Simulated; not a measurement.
System: SiC, space group P6_3mc (No. 186) (cell built by us, not taken from a database).

Structure:
```xyz
4
Lattice="3.1676 0.0000 0.0000 -1.5838 2.7432 0.0000 0.0000 0.0000 5.0246" Properties=species:S:1:pos:R:3 pbc="T T T"
Si    0.0000    1.8288   -0.0092
Si    1.5838    0.9144    2.5031
C     0.0000    1.8288    1.8934
C     1.5838    0.9144    4.4057
```

How it was computed, with an electronic-structure code: Born effective charges by linear response at the zone centre, in units of the proton charge, Cartesian axes of the given cell; DFT, r2SCAN, plane waves, PAW. Level: r2SCAN, no spin polarisation.

periodic directions 3; potentials PAW; wave cutoff 500 eV; k mesh 9×9×4.

Predict the mean Born effective charge of each atom. The cases: Si 1; Si 2; C 1; C 2.

All are equal in size, 2.72 e, and the charges add up to 0.00 e. Si 1, Si 2, C 1 and C 2 are equally anisotropic; for Si 1: its diagonal components run from 2.65 to 2.86 e. The Born charge xx, in e, is 2.653 for Si 1, 2.653 for Si 2, −2.653 for C 1 and −2.653 for C 2. The Born charge zz, in e, is 2.858 for Si 1, 2.858 for Si 2, −2.858 for C 1 and −2.858 for C 2.

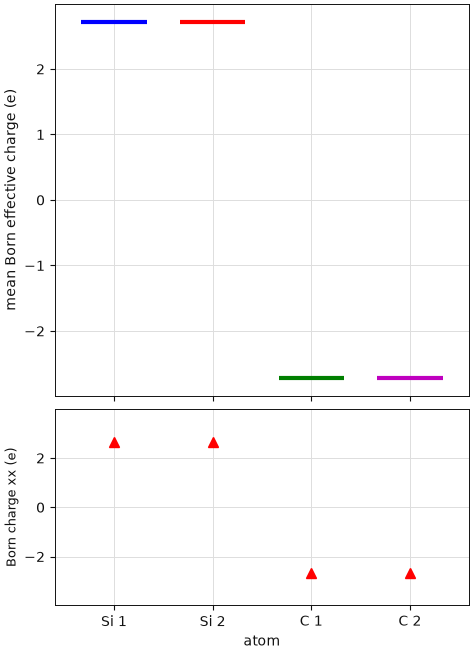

Run time: the run behind this (4 atoms in its input) took 43 s of wall time on 2 threads of AMD EPYC 7R13 (Zen 3), with a peak memory of 1.1 GiB. Command: `dft run input.yaml --threads 2 --pin off --max-ram 20275MiB --backend cpu --events-out ev --progress --plain --runs-dir out`. The host was shared with other jobs. The program was a development build.
